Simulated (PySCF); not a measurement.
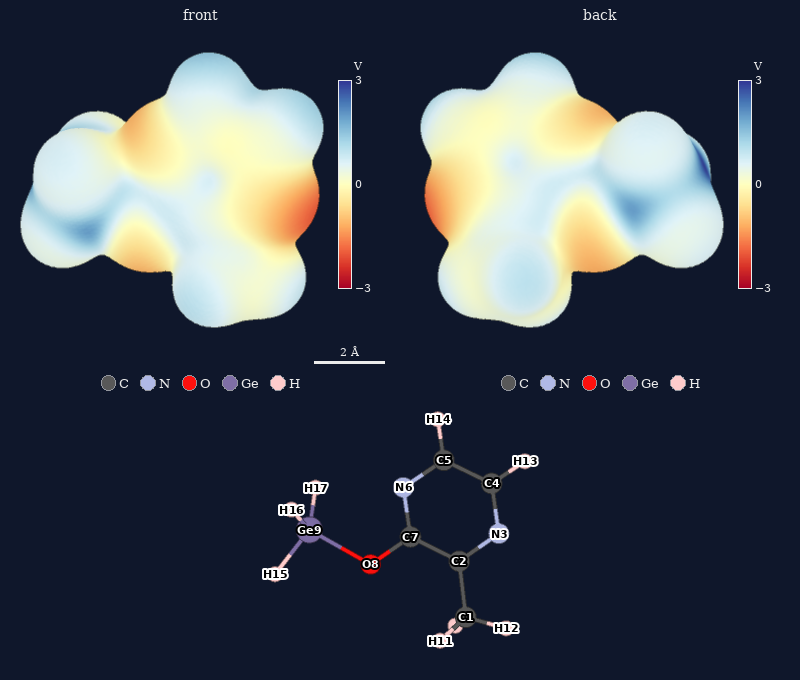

The picture shows: C₅H₈GeN₂O (SMILES Cc1nccnc1[O][GeH3]). The molecular electrostatic potential painted on the density surface at 0.004 e/bohr³, seen from the front and from behind; red is negative and blue positive. The bare structure is drawn below in the same view.

Geometry: PBE0-D3(BJ)/def2-SVP.

Level of theory: PySCF 2.14.0, CAM-B3LYP/def2-SVPD, SCF density, gas phase.

```xyz
17

C    -0.1529    2.4133   -0.3384
C    -0.6801    1.0613    0.0085
N    -1.9462    0.9112    0.3573
C    -2.3870   -0.3140    0.6646
C    -1.5461   -1.4151    0.6228
N    -0.2637   -1.2857    0.2725
C     0.1716   -0.0773   -0.0313
O     1.4423    0.0682   -0.3829
Ge    2.4634   -1.4552   -0.4095
H     0.2638    2.4225   -1.3577
H     0.6691    2.6981    0.3373
H    -0.9617    3.1503   -0.2633
H    -3.4387   -0.4155    0.9492
H    -1.9017   -2.4198    0.8722
H     3.8088   -0.8604   -0.8500
H     2.5393   -2.0455    1.0019
H     1.9045   -2.4261   -1.4543
```

Which sites attract a positive test charge, and which a negative one?

Answer. A positive charge is drawn to the negative regions and a negative charge to the positive ones. The most negative region (about −1.9 V) lies over N3, the most positive (about +2.5 V) over Ge9. N3 is a likely acceptor of a hydrogen bond.

How polar is the molecule by this calculation?

Answer. Its dipole moment is 1.66 D.

Run time: the TDDFT CAM-B3LYP/def2-SVPD run behind this (17 atoms in its input) needed 1.8 min (wall time) on one thread of Arm Neoverse V1, with a peak memory of 1.5 GiB. The host was shared, so the time is rough.
